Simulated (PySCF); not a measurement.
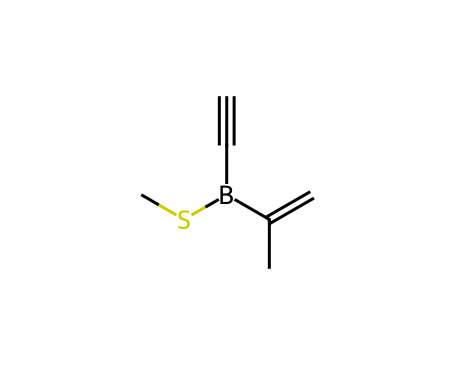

Computed geometry: GFN2-xTB optimisation. No frequency run is at hand to confirm it as a minimum. Properties computed with PBE0/def2-SVPD, gas phase (PySCF 2.14.0). Excitations: vertical, linear response.

Question: Give the mean static polarisability at this level.

Answer: 108.9 bohr³.

Question: What is the lowest vertical singlet excitation?

Answer: 4.59 eV.

Question: Estimate the brightest of the 8 lowest singlets.

Answer: 4.77 eV.

Question: Estimate the HOMO energy (Kohn–Sham orbital).

Answer: −7.23 eV.

The geometry is semi-empirical. Around B such bond lengths and angles can be off by a tenth of an ångström or more and by several degrees, and values that hang on the shape move with them.

Run time: the TDDFT PBE0/def2-SVPD run behind this (17 atoms in its input) took 2.4 min (wall time) on one thread of Intel Xeon at 2.5 GHz, with a peak memory of 0.89 GiB. The host was shared, so the time is rough.
